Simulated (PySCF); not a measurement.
## Electronic structure of C2H2F6Si (Si(CF3)2H2) in real space

Input

```
{"job": {"kind": "uv", "xc": "CAM-B3LYP", "basis": "def2-SVPD", "ip": false, "nstates": 10}, "charge": 0, "multiplicity": 1}
Si    -0.659684     0.029675    -0.501756
C     -0.684912    -0.156415     1.420166
F     -1.945059    -0.207476     1.873624
F     -0.082021     0.874152     2.022262
F     -0.066257    -1.274924     1.816159
C      1.191091     0.110632    -1.047360
F      1.850346    -1.009943    -0.732482
F      1.826872     1.132286    -0.463864
F      1.289953     0.277750    -2.373636
H     -1.326052     1.303079    -0.871373
H     -1.296226    -1.164306    -1.110860
```

Run with:

```sh
OMP_NUM_THREADS=1 python probes_run.py task.json out
```

Geometry: PBE0-D3(BJ)/def2-SVP.

Method: CAM-B3LYP/def2-SVPD, SCF density, gas phase (PySCF).

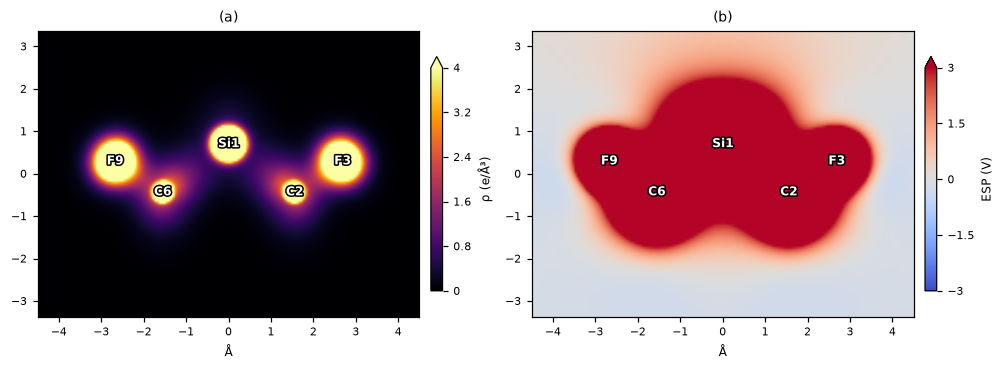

Figure 1. (a) total electron density; (b) electrostatic potential on the plane of atoms Si1, C6 and F9.

### What do the fields say about this system?

The section cuts through Si, C and F sites.
C–F (1.34 Å): ρ is about 2.4 e/Å³ halfway, with its minimum of 1.8 e/Å³ about 0.5 Å from C.
C–Si (1.93 Å): ρ is about 0.97 e/Å³ halfway.
In this plane, outside the dense part of the molecule, the potential is most negative (−0.3 V) near F3 and F9.

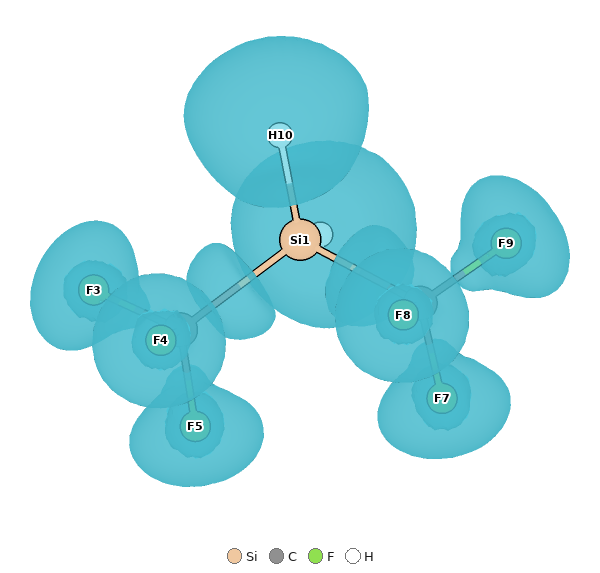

Figure 2. Isosurface of the electron localisation function at 0.75 (cyan), seen at a tilt. Core shells and regions of very low density are left out.

### Identify the bonds, lone pairs and shells in this picture.

The surface consists of two regions between bonded C–Si atoms (shared pairs), two regions around hydrogen nuclei and six regions on F in which the atom's valence shell and bonds are merged.


C–F (1.34 Å): the ELF peaks at about 0.85 between the atoms; a shared but strongly polarised pair. C–Si (1.93 Å): the ELF peaks at about 1 between the atoms (a shared electron pair).

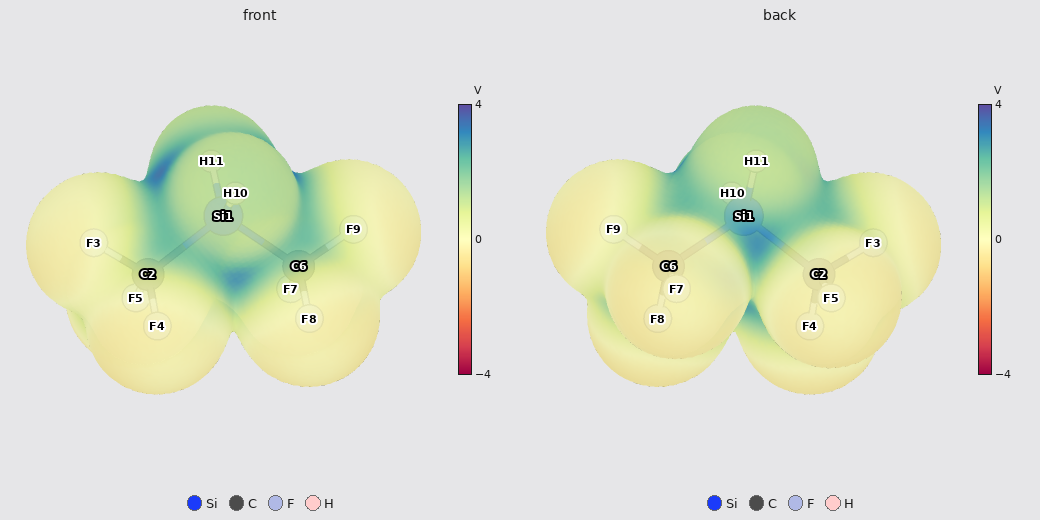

Figure 3. The electrostatic potential painted on the density surface at 0.004 e/bohr³, seen from the front and from behind; the colour scale runs from red (negative) to blue (positive).

### Where is the surface potential most negative and most positive?

The most negative region (about −0.4 V) lies over F4, F5, F7 and F8, the most positive (about +3.2 V) over Si1.

Run time: the TDDFT CAM-B3LYP/def2-SVPD run behind this (11 atoms in its input) took 63 s (wall time) on one thread of Arm Neoverse V2, with a peak memory of 0.99 GiB. The host was shared, so the time is rough.
